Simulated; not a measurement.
Appearance energy of a fragment ion: SiH3(SbH2) → [SiH3]+ + SbH2 + e⁻

Species: SiH3(SbH2), singlet; [SiH3]+ `[SiH3+]`, singlet; SbH2 `[SbH2]`, doublet. 

Shapes, held fixed at every level: PBE0-D4/def2-TZVP. Programs: an electronic-structure code. Electronic energies: no zero-point or thermal term.

```
                level                    kind  ΔE (eV)  less CCSD(T)/def2-TZVPP core time (sum over the molecules)
        HF/def2-TZVPP            Hartree–Fock    +9.19                    -1.40                                  –
    PBE-D4/def2-TZVPP                     GGA   +10.86                    +0.27                              6.4 s
  B3LYP-D4/def2-TZVPP           global hybrid   +10.72                    +0.13                              8.6 s
r2SCAN0-D4/def2-TZVPP           global hybrid   +10.77                    +0.18                               10 s
   wB97M-V/def2-TZVPP  range-separated hybrid   +10.58                    -0.01                               21 s
        CCSD/def2-SVP   coupled cluster or CI   +10.19                    -0.40                                  –
   CCSD(T)/def2-TZVPP   coupled cluster or CI   +10.59                     0.00                               64 s
```

The highest level, CCSD(T)/def2-TZVPP, gives ΔE = +10.59 eV; the levels span +9.19 to +10.86. The column of differences is taken from that level and isn't an error. No measured value is set beside it here. Open shells run unrestricted unless RO is named. For atoms past krypton def2 sets carry core potentials with scalar relativity. Correlated rows may include outer-core shells of Sb, which these sets cover unevenly. The onset seen in experiment also holds zero-point changes and kinetic shifts. Core time is wall time times threads, on shared x86 and Arm servers, and rough.

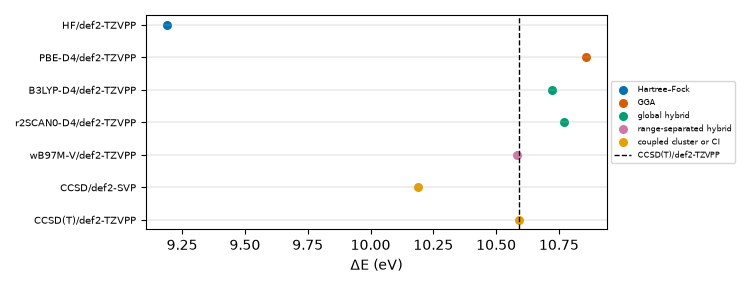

The values of the table, level by level.

Wall-clock times with 3 to 7 atoms in the input: CCSD(T)/def2-SVP single point (3 runs), 0.15 to 2.3 s each; B3LYP-D4/def2-TZVPP single point (3 runs), 0.3 to 3.4 s each; PBE-D4/def2-TZVPP single point (3 runs), 0.3 to 2.4 s each; r2SCAN0-D4/def2-TZVPP single point (3 runs), 0.5 to 3.6 s each; CCSD(T)/def2-TZVPP single point (3 runs), 0.45 to 30 s each; wB97M-V/def2-TZVPP single point (3 runs), 0.8 to 8 s each; PBE0-D4/def2-TZVP vibrational analysis (3 runs), 2 to 92 s each. They ran on 2 threads (processor not recorded). The times give a sense of scale, and aren't a controlled comparison. The program was a development build.
